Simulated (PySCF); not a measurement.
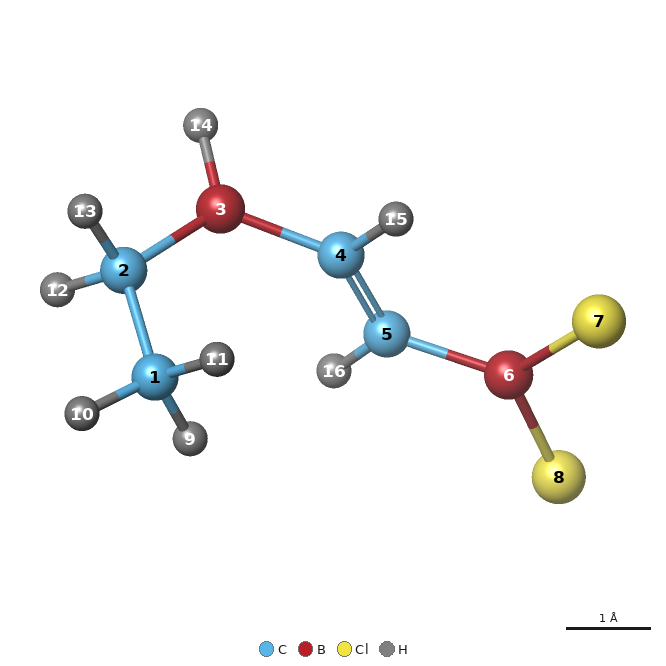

The view is orthographic, and the bar gives the scale. Computed geometry: GFN2-xTB optimisation. No frequency run is at hand to confirm it as a minimum.

Reconstruct the coordinates (Å) as seen: x to the right, y up, z towards the viewer, origin at the mean of the atomic positions.

```xyz
16
C4H8B2Cl2
C   -1.48  -0.74   1.23
C   -1.85   0.54   0.47
B   -0.69   1.27  -0.31
C    0.75   0.72  -0.31
C    1.30  -0.22  -1.10
B    2.75  -0.71  -1.00
Cl   3.83  -0.07   0.19
Cl   3.35  -1.93  -2.06
H   -1.06  -1.47   0.55
H   -2.35  -1.17   1.71
H   -0.73  -0.52   1.99
H   -2.64   0.31  -0.25
H   -2.31   1.25   1.17
H   -0.93   2.27  -0.87
H    1.40   1.15   0.45
H    0.66  -0.66  -1.86
```

Time and hardware: the TDDFT PBE0/def2-SVPD run behind this (16 atoms in its input) took 87 s on one thread of Arm Neoverse N1, with a peak memory of 0.96 GiB. The host was shared, so the time is rough.
